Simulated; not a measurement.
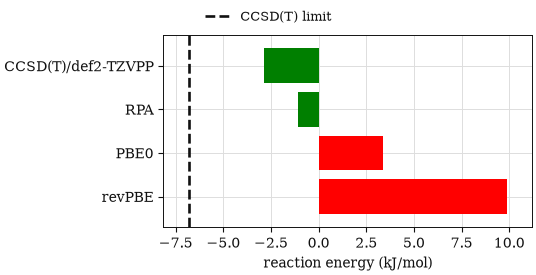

Electronic reaction energy of BClF₂ (FB(F)Cl) + C₂H₆O (CCO) → C₂H₅BClFO (CCOB(F)Cl) + HF (F) (SMILES in brackets) at several levels (functionals in def2-TZVPP unless a basis is named), isolated molecules at PBE0-D4 triple-zeta geometries, minima by their frequencies, no zero-point or thermal terms. The line is frozen-core CCSD(T) at the basis limit (MP2 extrapolated from triple and quadruple zeta, plus CCSD(T) less MP2 in a smaller set). RPA holds a correlation term that converges slowly with the basis, so part of the distance to the limit is basis error. The distance of CCSD(T)/def2-TZVPP to the limit includes basis error.

> Which level comes closest to the line (CCSD(T) limit), and which misses most?

Closest CCSD(T)/def2-TZVPP (−2.9 kJ/mol), against −6.8 kJ/mol; farthest revPBE (9.9 kJ/mol).

> What range do the values span, the line included?

From −6.8 kJ/mol (CCSD(T) limit) to 9.9 kJ/mol (revPBE).

Note: one conformer of each flexible molecule.
